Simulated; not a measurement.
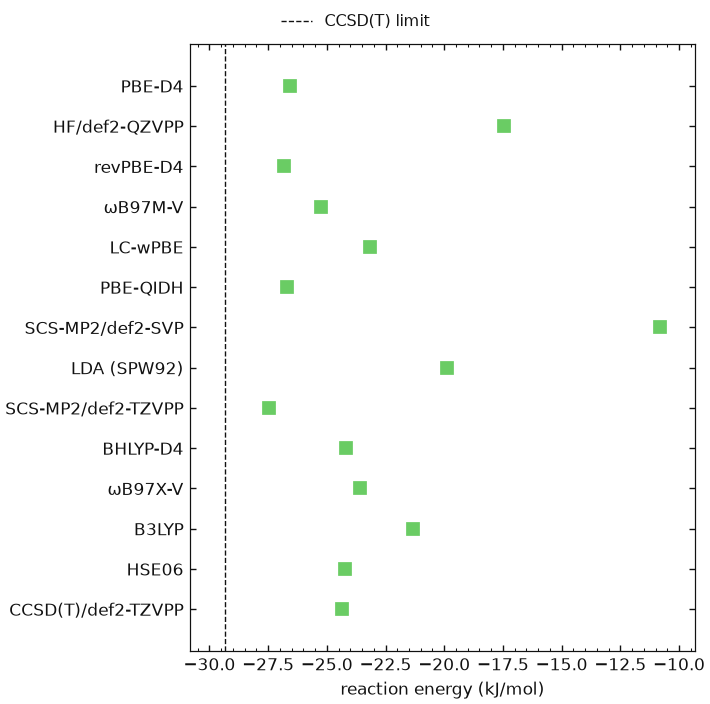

Electronic reaction energy of CH₅NTe (NC[TeH]) + H₂S (S) → CH₄STe (SC[TeH]) + NH₃ (N) (SMILES in brackets) at several levels (functionals in def2-TZVPP unless a basis is named), isolated molecules at PBE0-D4 triple-zeta geometries, minima by their frequencies, no zero-point or thermal terms. The line is frozen-core CCSD(T) at the basis limit (MP2 extrapolated from triple and quadruple zeta, plus CCSD(T) less MP2 in a smaller set). PBE-QIDH holds a correlation term that converges slowly with the basis, so part of the distance to the limit is basis error. No dispersion term is added to LC-wPBE, PBE-QIDH, B3LYP and HSE06. The distance of SCS-MP2/def2-SVP, SCS-MP2/def2-TZVPP and CCSD(T)/def2-TZVPP to the limit includes basis error. Core potentials past Kr. The limit lies 5.0 kJ/mol from CCSD(T)/def2-TZVPP, so the line itself is uncertain by a part of that.

### What do zero-point energy and temperature add?

Zero-point change 3.8 kJ/mol; at 298.15 K and 1 bar the CCSD(T) limit plus thermal terms gives an enthalpy of reaction of −25.1 and a free energy of −23.9 kJ/mol (harmonic PBE0-D4 modes, ideal gas).

### Give the values.

| level | kJ/mol | less CCSD(T) limit |
| --- | --- | --- |
| PBE-D4 | −26.6 | 2.8 |
| HF/def2-QZVPP | −17.4 | 11.9 |
| revPBE-D4 | −26.8 | 2.5 |
| ωB97M-V | −25.2 | 4.1 |
| LC-wPBE | −23.2 | 6.2 |
| PBE-QIDH | −26.7 | 2.7 |
| SCS-MP2/def2-SVP | −10.8 | 18.6 |
| LDA (SPW92) | −19.9 | 9.5 |
| SCS-MP2/def2-TZVPP | −27.5 | 1.9 |
| BHLYP-D4 | −24.2 | 5.2 |
| ωB97X-V | −23.6 | 5.8 |
| B3LYP | −21.3 | 8.0 |
| HSE06 | −24.2 | 5.1 |
| CCSD(T)/def2-TZVPP | −24.4 | 5.0 |
| CCSD(T) limit | −29.4 | 0.0 |

Caveats: outer-core shells are correlated without core-valence functions, which makes the correlated values less sure; spin-orbit coupling is left out, and with Te it can shift these values.
